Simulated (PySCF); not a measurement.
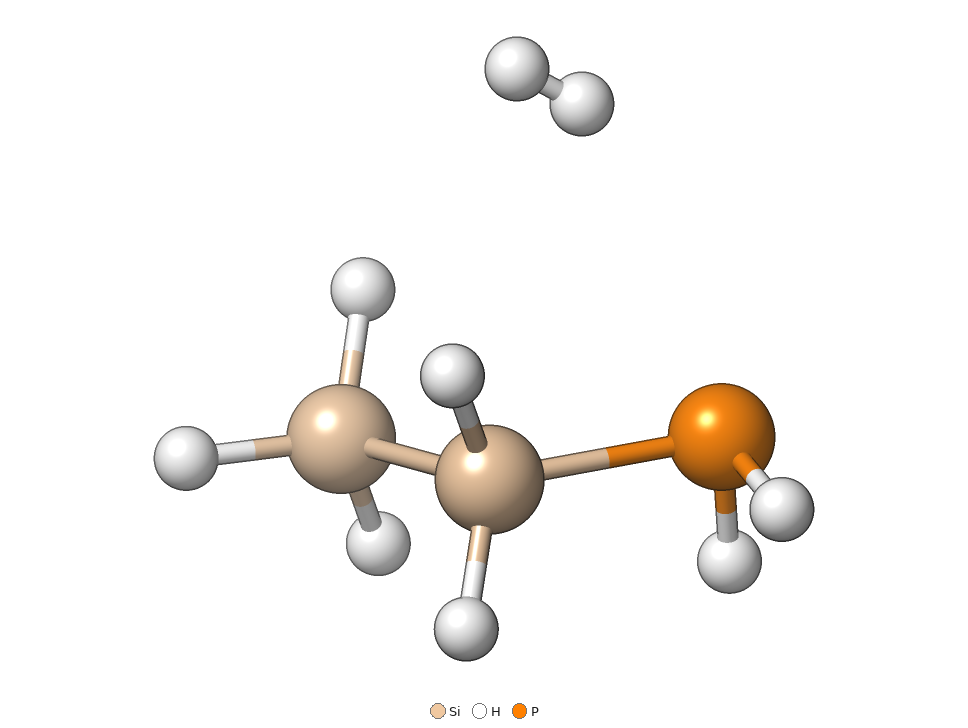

Computed geometry: PBE0-D4/def2-TZVP optimisation. No frequency run is at hand to confirm it as a minimum. Properties computed with RHF-CCSD(T), frozen core/def2-SVP, density fitting (PySCF 2.14.0).

### Give the T1 diagnostic at this level.

0.011.

A run of the CCSD(T)/def2-SVP calculation behind this (12 atoms in its input) needed 33 s (wall time) on 4 threads of Arm Neoverse V2. The host was shared with other jobs, which can slow a run.
